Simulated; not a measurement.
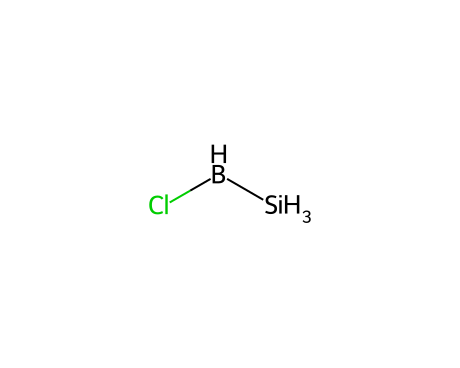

2D structure.

> Transcribe the drawing into SMILES.

[SiH3]BCl

> What is the molecular formula?

BClH4Si.

More results for the same structure follow; atom numbers are the same in all pictures, views and colours differ. The computed structure is the end point of a PBE0-D4/def2-TZVP optimisation.

Levels of theory compared

Program: an electronic-structure code.

At this fixed geometry, give HOMO–LUMO gap (eV), dipole (D), HOMO energy (eV) at these levels: B3LYP-D4/def2-TZVPP; PBE-D4/def2-TZVPP; r2SCAN-D4/def2-TZVPP; ωB97M-V/def2-TZVPP.

| level | HOMO–LUMO gap (eV) | dipole (D) | HOMO energy (eV) |
| --- | --- | --- | --- |
| B3LYP-D4/def2-TZVPP | 5.34 | 0.35 | −7.79 |
| PBE-D4/def2-TZVPP | 3.50 | 0.25 | −6.74 |
| r2SCAN-D4/def2-TZVPP | 4.04 | 0.35 | −7.00 |
| ωB97M-V/def2-TZVPP | 9.90 | 0.35 | −10.15 |

Charges

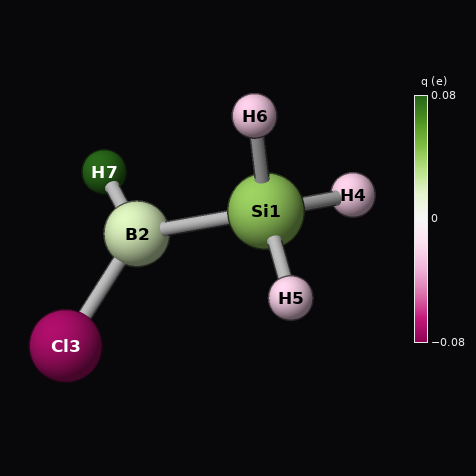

Atoms are coloured by their Mulliken charges. Properties computed with RKS ωB97M-V/def2-TZVPP.

> Which atom carries the highest charge (most positive or least negative)?

H7 (0.08 e).

> And the lowest?

Cl3 (−0.07 e).

List the Mulliken charges.

```json
{"atom": "Si1", "value (e)": "0.04"}
{"atom": "B2", "value (e)": "0.02"}
{"atom": "Cl3", "value (e)": "−0.07"}
{"atom": "H4", "value (e)": "−0.02"}
{"atom": "H5", "value (e)": "−0.02"}
{"atom": "H6", "value (e)": "−0.02"}
{"atom": "H7", "value (e)": "0.08"}
```

Vibrations

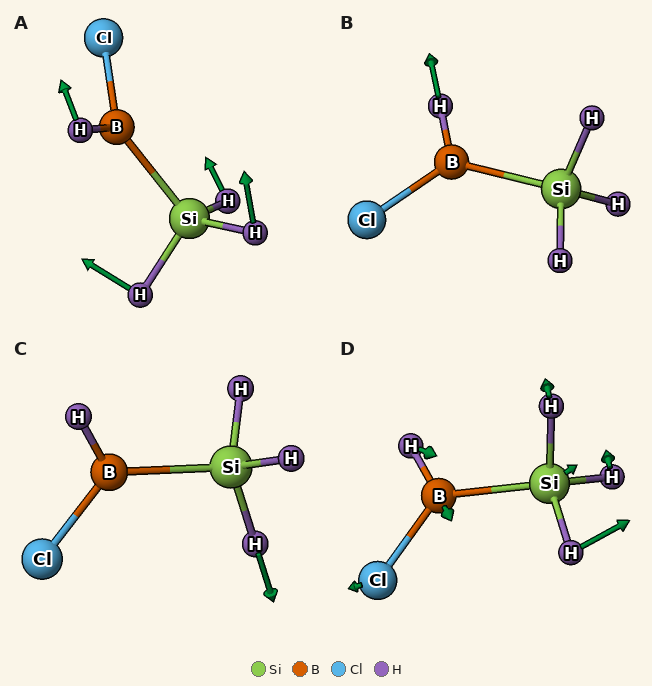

4 normal modes of one molecule or complex, as arrows. Harmonic vibrations computed with RKS PBE0-D4/def2-TZVP at a stationary point of the same level.

> Match the panels to the wavenumbers 185 cm⁻¹, 888 cm⁻¹, 2234 cm⁻¹, 2632 cm⁻¹.

A: 888 cm⁻¹, angle bending
B: 2632 cm⁻¹, B–H stretching
C: 2234 cm⁻¹, Si–H stretching
D: 185 cm⁻¹, angle bending

Mulliken values depend strongly on the basis set and can even reverse the polarity of a bond.

Wall times with 7 atoms in the input: PBE-D4/def2-TZVPP single point, 1.9 s; B3LYP-D4/def2-TZVPP single point, 3 s; r2SCAN-D4/def2-TZVPP single point, 3.7 s; wB97M-V/def2-TZVPP single point, 6 s; PBE0-D4/def2-TZVP vibrational analysis, 48 s; PBE0-D4/def2-TZVP relaxation, 66 s. They ran on 2 threads of AMD EPYC 7R13. Launch command: `dft run in.yaml --threads 2 --pin off --events-out ev --progress --plain --max-ram 20480MiB --backend cpu`. The times give a sense of scale, and aren't a controlled comparison. The hosts were shared, and the program was a development build.
